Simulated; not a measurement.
## Ag(111) / 5.0 Å / 2 layers Cd(0001) / 5.0 Å / Ag(111) under bias

Wanted: I(V), the biased transmission and the potential profile of Ag(111) / 5.0 Å / 2 layers Cd(0001) / 5.0 Å / Ag(111).

Program: an electronic-structure code. Level of theory: plane-wave DFT, PBE, PAW files; density and current solved under bias between two reservoirs (Landauer), atoms on ideal sites; PAW set soft_1. Results are calculated unless marked as measured.

## Step 1: The starting structure

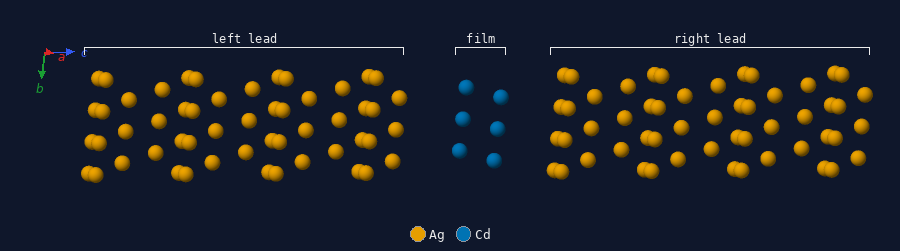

The cell as given, from the side, with the c axis across the page (silver orange, cadmium blue). 1×3×1 cells are drawn. Some periodic images of atoms are drawn too.

The cell holds 24 atoms: 22 Ag and 2 Cd. Cell: a = 2.889 Å, b = 2.889 Å, c = 74.169 Å, α = 90.0°, β = 90.0°, γ = 120.0°. It derives from Ag and Cd. Regions: left lead, 11 atoms (11 Ag); right lead, 11 atoms (11 Ag); film, 2 atoms (2 Cd). Vacuum lies along c.

## Step 2: With a voltage probe of 100 meV

The density is solved on a 8×8 mesh with one point along the slab's normal, since vacuum closes the cell; the transmission takes a finer 14×14 mesh, because tunnelling weighs small parts of the zone. The current is taken at 300 K, and the energy step of 0.036 eV resolves that Fermi function; the density is filled with the wider smearing of 0.1 eV, which the coarser mesh needs. The outer part of each lead acts as a reservoir. The middle film gets a voltage probe: a level width of 0.1 eV and a Fermi level of its own, at which no net current enters it.

The input, input.yaml:

```yaml
crystal:
  lattice:
    - [2.8893797293, 0.0, 0.0]
    - [-1.4446898646, 2.5022762467, 0.0]
    - [0.0, 0.0, 74.1688834672]
  atoms:
    - { symbol: Ag, position: [0.0, 0.0, 0.0943792015] }
    - { symbol: Ag, position: [0.3333333333, 0.6666666667, 0.1261872666] }
    - { symbol: Ag, position: [0.6666666667, 0.3333333333, 0.1579953316] }
    - { symbol: Ag, position: [0.0, 0.0, 0.1898033967] }
    - { symbol: Ag, position: [0.3333333333, 0.6666666667, 0.2216114617] }
    - { symbol: Ag, position: [0.6666666667, 0.3333333333, 0.2534195268] }
    - { symbol: Ag, position: [0.0, 0.0, 0.2852275918] }
    - { symbol: Ag, position: [0.3333333333, 0.6666666667, 0.3170356569] }
    - { symbol: Ag, position: [0.6666666667, 0.3333333333, 0.3488437219] }
    - { symbol: Ag, position: [0.0, 0.0, 0.380651787] }
    - { symbol: Ag, position: [0.3333333333, 0.6666666667, 0.412459852] }
    - { symbol: Cd, position: [0.6666666667, 0.3333333333, 0.4798735674] }
    - { symbol: Cd, position: [0.3333333333, 0.6666666667, 0.5201264326] }
    - { symbol: Ag, position: [0.0, 0.0, 0.587540148] }
    - { symbol: Ag, position: [0.3333333333, 0.6666666667, 0.619348213] }
    - { symbol: Ag, position: [0.6666666667, 0.3333333333, 0.6511562781] }
    - { symbol: Ag, position: [0.0, 0.0, 0.6829643431] }
    - { symbol: Ag, position: [0.3333333333, 0.6666666667, 0.7147724082] }
    - { symbol: Ag, position: [0.6666666667, 0.3333333333, 0.7465804732] }
    - { symbol: Ag, position: [0.0, 0.0, 0.7783885383] }
    - { symbol: Ag, position: [0.3333333333, 0.6666666667, 0.8101966033] }
    - { symbol: Ag, position: [0.6666666667, 0.3333333333, 0.8420046684] }
    - { symbol: Ag, position: [0.0, 0.0, 0.8738127334] }
    - { symbol: Ag, position: [0.3333333333, 0.6666666667, 0.9056207985] }
kpoints:
  mp_grid: { grid: [8, 8, 1] }
hamiltonian:
  xc: pbe
  pseudopotentials: { kind: paw, paw: { folder: soft_1 } }
scf:
  occupations: { method: fermi_dirac, width: 0.1 }
  max_iter: 80
output:
  current_voltage:
    leads: [[4, 5], [17, 18]]
    bias: [0.5]
    kmesh: [14, 14]
    de: 0.036
    electrode_ends: [10, 13]
    voltage_probe: { sites: [11, 12], broadening: 0.1 }
  write_potential: true
  write_density: true
  volumetric_format: npy
```

Run with:

```
dft run input.yaml --threads 4 --pin off --max-ram 15360MiB --backend cpu --events-out ev --progress --plain --runs-dir out
```

Numbers of over 12 decimals in the logs are rounded to 6 here.

The log of the run:

```text
Engine: dft, aarch64-unknown-linux-gnu
Pseudopotentials: kind: paw
Pseudopotential: Ag, paw, valence charge 19, recommended cutoff 420 eV (normal), soft_1/Ag.paw
Pseudopotential: Cd, paw, valence charge 20, recommended cutoff 420 eV (normal), soft_1/Cd.paw
Functional definition: PBE
  parameter kappa = 0.804
  parameter beta = 0.066725
  exchange = pbe_x(kappa = kappa, mu = beta*pi^2/3)
  correlation = pbe_c(beta = beta)
Crystal: 24 atoms, lattice volume = 536.243 Å³
Basis set: ecut = 420 eV, 10447 PW (Γ)
Bands: 275, of which v1, the nominal top of the filled ones, is band 229 counted from 1 (228 counted from 0)
Symmetry: 6 space group operations
Space group: P3m1 (ITA 156), of the structure as read, at distance tolerance 8.1e-5 Å
k-points: 10 of 64 (time reversal used)
Non-local potential: Ag, projectors of the file, l = 0: 3, l = 1: 2, l = 2: 2, l = 3: 1
Non-local potential: Cd, projectors of the file, l = 0: 3, l = 1: 2, l = 2: 2, l = 3: 1
PAW form: soft (Blöchl's): semilocal exchange-correlation on the pseudo side does not see the compensation charge
PAW one-centre angular grid: Ag, 590 points (default); XC on 64 Gauss nodes
PAW one-centre angular grid: Cd, 590 points (default); XC on 64 Gauss nodes
Initial wavefunctions: pseudopotential atomic-orbital guess
Functional: x = pbe(κ = 0.804, μ = 0.219515), c = pbe(β = 0.066725)
SCF iter   1: F=—  HF=-183506.021529 eV  |F-HF|=—  |Δ(HF+E_count)|=         —  Δρ=5.70e-2  dr2=4.64e1  ethr=3.10e-3  ⟨swp⟩=5.4  Hψ=8986  notcnv=0  defer=130
preconditioner: auto → LDOS  [metal: Δε(μ)=0.078 eV  Ē_g=10.227 eV  σ=0.100 eV  W_gap=0.19  n_scr=188 (ndim 8)  ℏωp=26.2 eV  f_vac=0.211  D(μ)=8.44/eV (n_scr^D=38)  β→1.0]
SCF iter   2: F=—  HF=-183508.807669 eV  |F-HF|=—  |Δ(HF+E_count)|=    2.79e0  Δρ=7.91e-2  dr2=2.77e1  ethr=3.10e-3  ⟨swp⟩=2.4  Hψ=5657  notcnv=0  defer=294
SCF iter   3: F=—  HF=-183500.625072 eV  |F-HF|=—  |Δ(HF+E_count)|=    8.18e0  Δρ=9.11e-3  dr2=2.96e-1  ethr=3.10e-3  ⟨swp⟩=2.3  Hψ=4996  notcnv=0  defer=294
SCF iter   4: F=—  HF=-183500.607829 eV  |F-HF|=—  |Δ(HF+E_count)|=   1.72e-2  Δρ=1.58e-3  dr2=1.50e-2  ethr=6.46e-5  ⟨swp⟩=2.0  Hψ=5385  notcnv=0  defer=294
SCF iter   5: F=—  HF=-183500.613186 eV  |F-HF|=—  |Δ(HF+E_count)|=   5.36e-3  Δρ=1.10e-3  dr2=5.87e-3  ethr=3.28e-6  ⟨swp⟩=2.4  Hψ=4979  notcnv=0  defer=294
SCF iter   6: F=—  HF=-183500.612209 eV  |F-HF|=—  |Δ(HF+E_count)|=   9.77e-4  Δρ=2.04e-4  dr2=3.81e-4  ethr=1.28e-6  ⟨swp⟩=2.0  Hψ=4915  notcnv=0  defer=294
SCF iter   7: F=—  HF=-183500.612205 eV  |F-HF|=—  |Δ(HF+E_count)|=   3.93e-6  Δρ=8.45e-5  dr2=4.61e-5  ethr=8.32e-8  ⟨swp⟩=2.5  Hψ=4257  notcnv=0  defer=294
SCF iter   8: F=—  HF=-183500.612058 eV  |F-HF|=—  |Δ(HF+E_count)|=   1.47e-4  Δρ=2.14e-5  dr2=3.75e-6  ethr=1.01e-8  ⟨swp⟩=2.0  Hψ=4678  notcnv=0  defer=294
SCF iter   9: F=—  HF=-183500.612058 eV  |F-HF|=—  |Δ(HF+E_count)|=   2.76e-7  Δρ=7.56e-6  dr2=4.33e-7  ethr=8.19e-10  ⟨swp⟩=2.2  Hψ=4517  notcnv=0  defer=294
SCF iter  10: F=-183500.612059 eV  HF=-183500.612059 eV  |F-HF|=2.46e-8  |Δ(HF+E_count)|=   1.85e-7  Δρ=2.91e-6  dr2=3.83e-8  ethr=2.18e-11  ⟨swp⟩=14.3  Hψ=12839  notcnv=0
SCF 1 converged in 10 iterations: F = -183500.612059 eV  dr2 = 3.83e-8
  greatest PAW one-centre occupation: 1.001 electrons in one spin orbital (limit 2), on the Ag atom at site 15 (counted from 0), in its partial waves of l = 0
bias +0 V, iteration  1: dr2 5.90e-2 eV, mean Fermi level 12.2845 eV
bias +0 V, iteration  2: dr2 2.53e-3 eV, mean Fermi level 12.2799 eV
bias +0 V, iteration  3: dr2 5.91e-4 eV, mean Fermi level 12.2834 eV
bias +0 V, iteration  4: dr2 1.43e-5 eV, mean Fermi level 12.2831 eV
bias +0 V, iteration  5: dr2 1.09e-6 eV, mean Fermi level 12.2834 eV
bias +0 V, iteration  6: dr2 1.03e-7 eV, mean Fermi level 12.2836 eV
bias +0 V, iteration  7: dr2 1.03e-8 eV, mean Fermi level 12.2837 eV
transmission: 100 of 936 steps passed
transmission: 194 of 936 steps passed
[...]
transmission: 936 of 936 steps passed
bias +0.5 V, iteration  1: dr2 1.01e2 eV, mean Fermi level 12.3110 eV
bias +0.5 V, iteration  2: dr2 1.40e1 eV, mean Fermi level 12.2847 eV
bias +0.5 V, iteration  3: dr2 3.01e-1 eV, mean Fermi level 12.2857 eV
bias +0.5 V, iteration  4: dr2 1.19e-3 eV, mean Fermi level 12.2845 eV
bias +0.5 V, iteration  5: dr2 1.97e-5 eV, mean Fermi level 12.2840 eV
bias +0.5 V, iteration  6: dr2 7.43e-6 eV, mean Fermi level 12.2840 eV
bias +0.5 V, iteration  7: dr2 5.63e-7 eV, mean Fermi level 12.2839 eV
bias +0.5 V, iteration  8: dr2 5.49e-8 eV, mean Fermi level 12.2839 eV
transmission: 100 of 936 steps passed
transmission: 194 of 936 steps passed
[...]
transmission: 936 of 936 steps passed
bias +0.5 V, iteration  1: dr2 4.97e-3 eV, mean Fermi level 12.2856 eV
bias +0.5 V, iteration  2: dr2 6.87e-4 eV, mean Fermi level 12.2862 eV
bias +0.5 V, iteration  3: dr2 1.17e-6 eV, mean Fermi level 12.2867 eV
bias +0.5 V, iteration  4: dr2 5.60e-7 eV, mean Fermi level 12.2866 eV
bias +0.5 V, iteration  5: dr2 3.03e-8 eV, mean Fermi level 12.2866 eV
transmission: 100 of 936 steps passed
transmission: 194 of 936 steps passed
[...]
transmission: 936 of 936 steps passed
bias +0.5 V, iteration  1: dr2 1.44e-3 eV, mean Fermi level 12.2857 eV
bias +0.5 V, iteration  2: dr2 1.66e-4 eV, mean Fermi level 12.2854 eV
bias +0.5 V, iteration  3: dr2 2.15e-7 eV, mean Fermi level 12.2852 eV
bias +0.5 V, iteration  4: dr2 1.51e-7 eV, mean Fermi level 12.2852 eV
bias +0.5 V, iteration  5: dr2 5.26e-9 eV, mean Fermi level 12.2852 eV
transmission: 100 of 936 steps passed
transmission: 194 of 936 steps passed
[...]
transmission: 936 of 936 steps passed
WARN: The output density's exchange-correlation potential varies sharply where the density is thin. Do not read a vacuum level from v_tot or v_xc, or from such a field of the output density. On a cell that repeats whose density bears no net charge and no dipole along the vacuum's axis use v_es (v_loc + v_h of the components); under efield.dipole_correction with no amplitude use v_es + v_field, which holds any externa [...]
SCF converged after 10 iterations
Free energy (F): -183500.612059 eV
Harris-Foulkes:  -183500.612059 eV  (|F-HF|=2.46e-8)
Internal energy: -183500.340731 eV  (E = F + TS)
E sigma→0 (E₀):  -183500.476395 eV
Entropy (-TS):   -0.271327 eV (-11.305 meV/atom)
Fermi energy:    12.276525 eV
--- Per-component energies (eV) ---
  E_band       = -8129.879497
  E_kinetic    = 11174.669564
  E_local      = -621585.150757  (includes V_loc(G=0)·N_el)
  E_nonlocal   = 934.156627
  E_hartree    = 309141.800558
  E_xc         = -3814.078436
  E_vxc        = -4823.460890  (∫ρ·V_xc dr)
  E_paw        = -95214.680553  (= ΣΔE_a)
  E_vpaw       = -12113.665433  (= ΣTr[D̂ρ^β])
  E_aug_tail   = 0.008867  (compensation charges beyond the density's cutoff)
  E_ewald      = 215862.933398
  E_smearing   = -0.271327  (= −TS)
  E_closure    = 0.000000  (closes the sum)
  Σ components = -183500.612059   (vs F -183500.612059, Δ=0.00e0)
--- Band table (eV; the first three rows and the last of 10) ---
  k-point 0: bands = [... 225 lower, 9.2330, 9.2807, 9.2807, 9.2807, 9.2807, 9.3511, 9.3511, 9.3511, ... 42 higher]
  k-point 1: bands = [... 225 lower, 9.2042, 9.2983, 9.2983, 9.3708, 9.3708, 9.6523, 9.6576, 10.2681, ... 42 higher]
  k-point 2: bands = [... 225 lower, 9.3868, 9.4113, 9.4113, 10.0004, 10.0032, 10.7260, 10.7308, 11.5405, ... 42 higher]
  k-point 9: bands = [... 225 lower, 14.6214, 14.6220, 14.7456, 14.7556, 14.7892, 14.9452, 14.9496, 15.1815, ... 42 higher]
--- Current–voltage curve ---
  leads      : [4, 5] from 7.00 to 30.59 and [17, 18] from 43.58 to 67.17 Å, reservoirs outside 22.01 and 52.16
  electrodes : end at 30.59 and 43.58 Å
  density    : 293 bands, filled at a thermal energy of 1.000e-1 eV; current at 300 K
  bias (V)   current (A)   every other point   every other energy   edges, levels   drop (V)   electrons moved   misfit (meV)   iterations
        +0      0.0000e0            0.0000e0             0.0000e0        0.0000e0     +0.000            0.00e0           43.5   7
      +0.5     1.2335e-6           9.5945e-7            1.2337e-6      2.3451e-13     +0.482           3.95e-3           43.8   18
  At 0 V the conductance is 2.2385e-6 S, 3.0962e13 S/m².
```

Wall time 8.6 min (4 threads of Arm Neoverse V1, shared host); peak memory 3.7 GiB; 33 min of CPU time.

The column dr2 measures how far the density is from self-consistency, as an energy; F and HF (Harris–Foulkes) agree once it is small.

Numbers from this step:

| Quantity | Value |
| --- | --- |
| free energy | -183500.6121 eV |
| energy at zero smearing | -183500.4764 eV |
| Fermi energy | 12.28 eV |
| conductance at 0 V | 3.10e13 S/m² |
| conductance at 0 V per cell | 0.02889 G₀ |
| current at 0.5 V | 1.23e-6 A |
| voltage drop at 0.5 V | 0.4825 V |
| cell area | 7.230 Å² |
| I/V at the lowest positive bias, per cell | 0.03184 G₀ |

Cell area 7.230 Å². Table of current through one cell, I by bias:

```csv
bias (V),"current through one cell, I (μA)"
0.000,0
0.500,1.23
```

Curves for up to five of the biases; the window between the two Fermi levels is ±V/2. Transmission per spin, zone mean against energy, zero at the mean Fermi level; read off at these points:

```csv
energy (eV),0 V,0.5 V
-0.540,-,0.0223
-0.432,-,0.0269
-0.288,0.0216,0.0210
-0.180,0.0221,0.0206
-0.144,0.0223,0.0205
-0.072,0.0205,0.0185
0.000,0.0177,0.0162
0.072,0.0155,0.0155
0.180,0.0178,0.0184
0.288,0.0257,0.0266
0.432,-,0.0362
0.540,-,0.0296
```

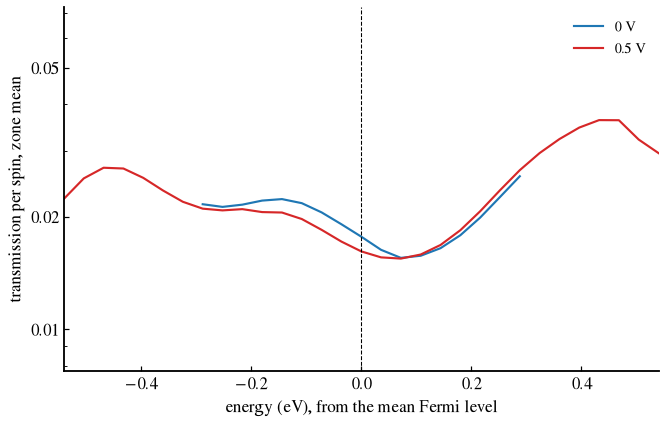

Transmission per spin, zone mean against energy.

The open channels of the leads at 0 V, zone mean by energy, zero at the Fermi level:

```csv
energy (eV),channels left,channels right
-0.288,0.842,0.842
-0.252,0.842,0.842
-0.216,0.842,0.842
-0.180,0.842,0.842
-0.144,0.842,0.842
-0.108,0.842,0.842
-0.072,0.842,0.842
-0.036,0.842,0.842
0.000,0.842,0.842
0.036,0.842,0.842
0.072,0.811,0.811
0.108,0.811,0.811
0.144,0.811,0.811
0.180,0.811,0.811
0.216,0.811,0.811
0.252,0.811,0.811
0.288,0.811,0.811
```

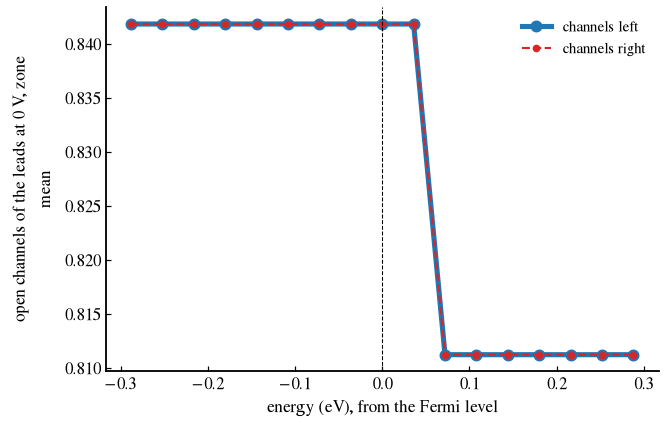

Open channels of the leads at 0 V, zone mean, plotted against energy.

Hartree potential energy less that at 0 V, planar mean, 0.5 V against z:

```csv
z (Å),"Hartree potential energy less that at 0 V, planar mean, 0.5 V (eV)"
0,-0.0012
5,0.226
10,0.251
15,0.248
20,0.242
25,0.240
30,0.241
35,-0.00619
40,-0.0343
45,-0.238
50,-0.238
55,-0.241
60,-0.246
65,-0.248
70,-0.192
```

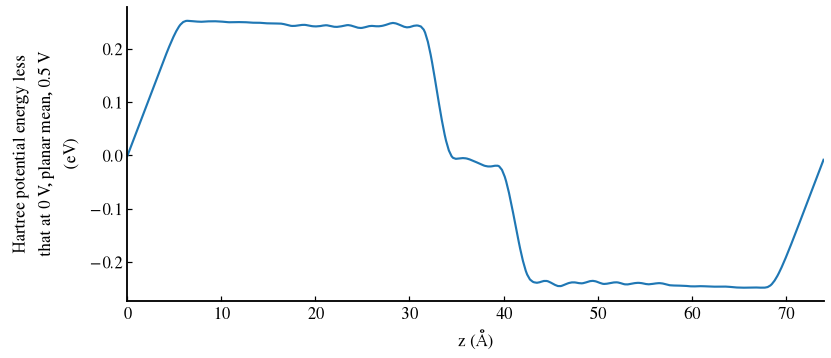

Hartree potential energy less that at 0 V, planar mean, 0.5 V against z.

The biased cycles converged, and the potential of a lead differs from one period to the next by at most 44 meV, within some hundredths of an eV as wanted.

By hand: at 0.5 V the transmission averages 0.0182 per spin between −V/2 and V/2, so I ≈ G0 T V = 7.748×10⁻⁵ S × 0.0182 × 0.5 V = 7.0e-7 A, against 1.2e-6 A from the program's sum. The listed transmission is the coherent part alone; the rest of the current passes by way of the voltage probe.

[end of part 1 of 2]

[Logs are printed without paths, hosts, clocks, repeated set-up lines and the standing remarks that a program may print on its own settings, such as how far it seeks lower states.]

[Hosts, paths, dates, database ids (printed as entryN), source tags and the programs' standing remarks are cut or masked in the printed files.]
